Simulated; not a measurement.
```yaml
crystal:
  periodic: [false, false, false]
  atoms:
    - {symbol: C, position_ang: [-1.596300, -0.101000, -0.776000]}
    - {symbol: Si, position_ang: [-0.125600, 0.258400, 0.021000]}
    - {symbol: S, position_ang: [1.990500, 0.612200, 0.332600]}
    - {symbol: H, position_ang: [-2.551200, -0.101100, -0.242300]}
    - {symbol: H, position_ang: [2.272300, -0.631700, 0.671500]}
basis:
  gaussian: {orbitals: def2-TZVPP}
hamiltonian: {xc: {name: BHLYP}, dispersion: d4}
output: {forces: true}
```

Geometry: atoms displaced at random (about 0.015 Å) from a stationary point of GFN2-xTB.

Work out the structure from the coordinates.

Formula CH₂SSi. SMILES: `C#[Si]S`. Coordination, clear cases only: 1 C bent; 1 S bent.

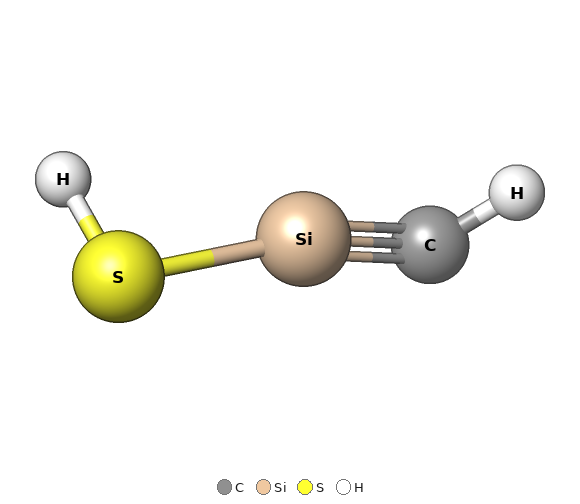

Figure made from data computed with an electronic-structure code.

The BHLYP-D4/def2-TZVPP run behind this (5 atoms in its input) took 1.2 s of wall time on 4 threads (processor not recorded). The program was a development build.
